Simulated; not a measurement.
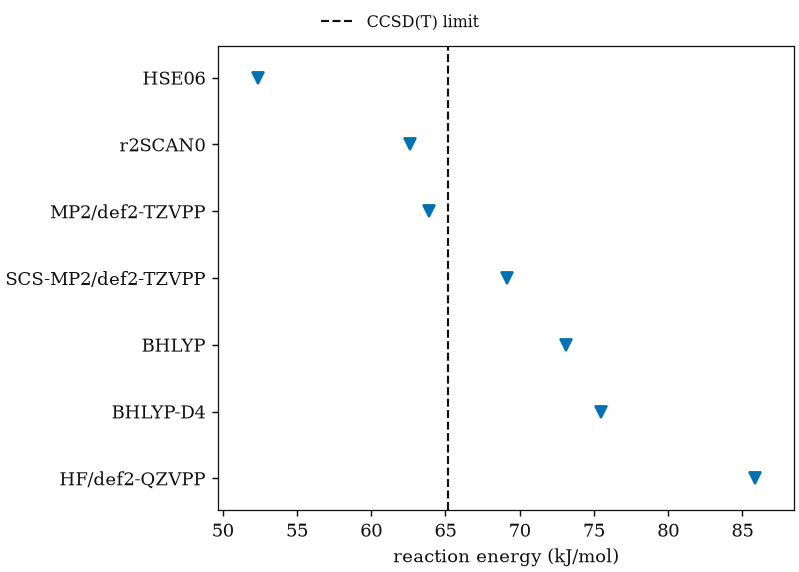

Electronic reaction energy of Si₂NH₆OCl (N[SiH](Cl)O[SiH3]) + H₂S (S) → SiNH₄SCl (N[SiH](S)Cl) + SiH₄O (O[SiH3]) (SMILES in brackets) at several levels (functionals in def2-TZVPP unless a basis is named), isolated molecules at PBE0-D4 triple-zeta geometries, minima by their frequencies, no zero-point or thermal terms. The line is frozen-core CCSD(T) at the basis limit (MP2 extrapolated from triple and quadruple zeta, plus CCSD(T) less MP2 in a smaller set). No dispersion term is added to HSE06, r2SCAN0 and BHLYP. The distance of MP2/def2-TZVPP and SCS-MP2/def2-TZVPP to the limit includes basis error.

### What do zero-point energy and temperature add?

Zero-point change 7.8 kJ/mol; at 298.15 K and 1 bar the CCSD(T) limit plus thermal terms gives an enthalpy of reaction of 70.3 and a free energy of 71.6 kJ/mol (harmonic PBE0-D4 modes, ideal gas).

### What range do the values span, the line included?

From 52.4 kJ/mol (HSE06) to 85.8 kJ/mol (HF/def2-QZVPP).

Note: one conformer of each flexible molecule.
